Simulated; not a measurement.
# Sc3NbO2: a trial structure relaxed

Where does this trial cell of Sc3NbO2 go when cell and atoms are let free?

Program: an electronic-structure code. Level of theory: DFT PBE, scalar-relativistic, plane waves, PAW. These are calculated values, not measurements.

1 further run of the same task is left out (set aside as unsound or not needed).

## (1) The structure to begin with

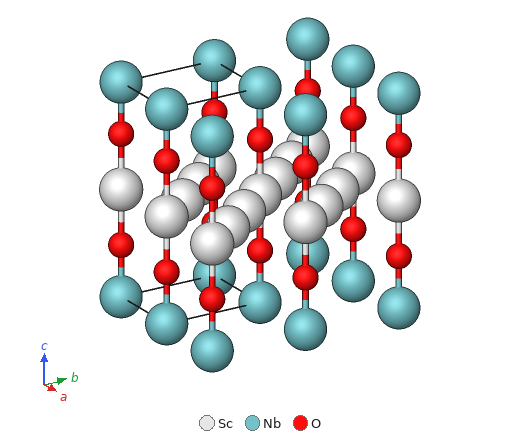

The starting structure, seen slightly off an axis (scandium white, niobium teal, oxygen red). 2×2×1 cells are drawn. Atoms on the faces are drawn again on the opposite ones.

Structure file:

```cif
data_structure
_symmetry_space_group_name_H-M 'P 1'
_symmetry_Int_Tables_number 1
_cell_length_a 4.2380
_cell_length_b 4.2380
_cell_length_c 6.5587
_cell_angle_alpha 90.000
_cell_angle_beta 90.000
_cell_angle_gamma 120.000
_cell_volume 102.02
loop_
_atom_site_label
_atom_site_type_symbol
_atom_site_fract_x
_atom_site_fract_y
_atom_site_fract_z
_atom_site_occupancy
Sc1 Sc 0.33333 0.66667 0.50000 1
Sc2 Sc 0.66667 0.33333 0.50000 1
Sc3 Sc 0.00000 0.00000 0.50000 1
Nb1 Nb 0.00000 0.00000 0.00000 1
O1 O 0.00000 0.00000 0.75883 1
O2 O 0.00000 0.00000 0.24117 1
```

A structure generator made this guess: random cell by space group and Wyckoff sites (P6/mmm, No. 191). The dimensions are guesses.

## (2) Probe: one point on a coarse mesh

input.yaml reads:

```yaml
crystal:
  lattice:
    - [4.23802234, 0.0, 0.0]
    - [-2.11901117, 3.67023501, 0.0]
    - [0.0, 0.0, 6.55874637]
  atoms:
    - { symbol: Sc, position: [0.33333333, 0.66666667, 0.5] }
    - { symbol: Sc, position: [0.66666667, 0.33333333, 0.5] }
    - { symbol: Sc, position: [0.0, 0.0, 0.5] }
    - { symbol: Nb, position: [0.0, 0.0, 0.0] }
    - { symbol: O, position: [0.0, 0.0, 0.75882632] }
    - { symbol: O, position: [0.0, 0.0, 0.24117368] }
basis:
  ecutwfc: 420
kpoints:
  mp_grid: { grid: [6, 6, 4] }
hamiltonian:
  xc: pbe
scf:
  occupations: { method: gaussian, width: 0.1 }
  lower_state_search: "off"
output:
  forces: true
  stress: true
  eigenvalues: true
```

The run is started by

```sh
$ dft run input.yaml --threads 1 --pin off --max-ram 2560MiB --backend cpu --events-out ev --progress --plain --runs-dir out
```

The program printed (excerpt; [...] marks lines left out):

```text
Warning: RAYON_NUM_THREADS=1 ignored (pool sized by the plan → 1); use --threads N
[...]
Pseudopotentials: kind: paw
Pseudopotential: Sc, paw, valence charge 11, recommended cutoff 420 eV (normal), Sc.paw
Pseudopotential: Nb, paw, valence charge 13, recommended cutoff 420 eV (normal), Nb.paw
Pseudopotential: O, paw, valence charge 6, recommended cutoff 420 eV (normal), O.paw
Functional definition: PBE
[...]
Crystal: 6 atoms, lattice volume = 102.018 Å³
Basis set: ecut = 420 eV, 1971 PW (Γ), exchange–correlation on 60×60×90 points (8 copies of the dense FFT grid, shifted against one another)
Bands: 35, of which v1, the nominal top of the filled ones, is band 29 counted from 1 (28 counted from 0)
Symmetry: 24 space group operations
[...]
SCF converged after 9 iterations
Free energy (F): -12077.243384 eV
[...]
E sigma→0 (E₀):  -12077.218782 eV
Entropy (-TS):   -0.049204 eV (-8.201 meV/atom)
Fermi energy:    11.259072 eV
[...]
--- Forces (eV/Å), atoms counted from 1 ---
  atom   1  Sc     0.00000000    -0.00000000     0.00000000
  atom   2  Sc    -0.00000000     0.00000000     0.00000000
  atom   3  Sc     0.00000000    -0.00000000     0.00000000
  atom   4  Nb     0.00000000    -0.00000000     0.00000000
  atom   5  O      0.00000000     0.00000000   -11.11970357
  atom   6  O      0.00000000     0.00000000    11.11970357
[...]
--- Stress (GPa, compression-positive) ---
       32.369073      -0.000000       0.000000
        0.000000      32.369073       0.000000
        0.000000       0.000000     167.283393
  P = ⅓ Tr σ = 77.3405 GPa (773.405 kbar)
--- Band table (eV; the first three rows and the last of 21) ---
[...]
```

It took 5.2 s on 1 thread of Intel Xeon at 2.70GHz, shared host; peak memory 0.41 GiB.

Read-out: pressure 77.3 GPa, largest force 11.12 eV/Å, gap on this mesh none (metal). A guess like this is first relaxed loosely on the coarse mesh.

[end of part 1 of 3]
